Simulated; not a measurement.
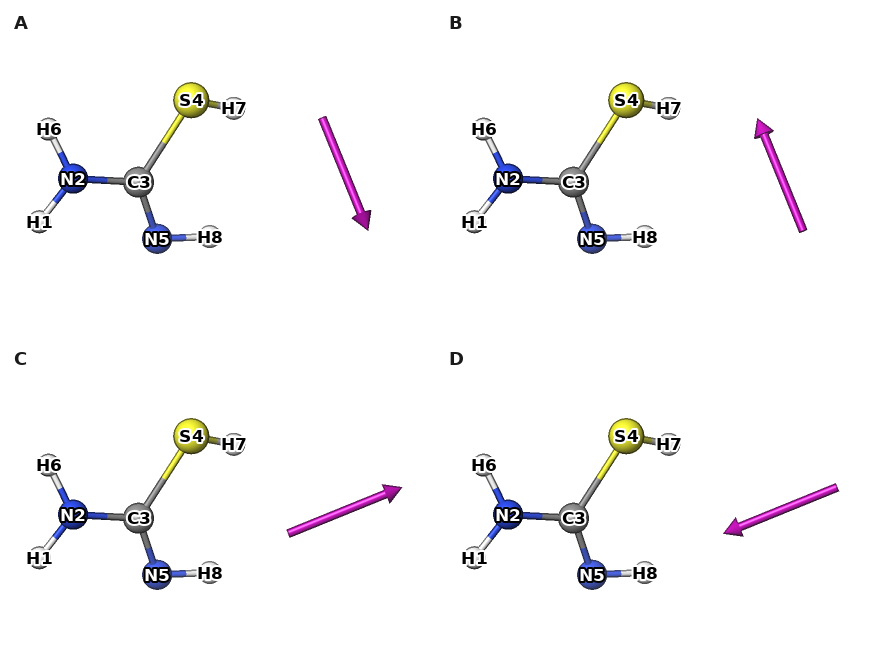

The same molecule four times, each with an arrow. Computed geometry: PBE0-D4/def2-TZVP optimisation. Level of theory: RKS PBE0-D4/def2-TZVP.

Question: Which arrow points along the dipole moment, from the negative to the positive end?

Answer: B. The dipole moment is 1.53 D; it points from the side of H8 to the side of H6 (the outermost atoms at the two ends).

The PBE0-D4/def2-TZVP relaxation behind this (8 atoms in its input) took 15 s (wall time) on 4 threads (processor not recorded). The program was a development build.
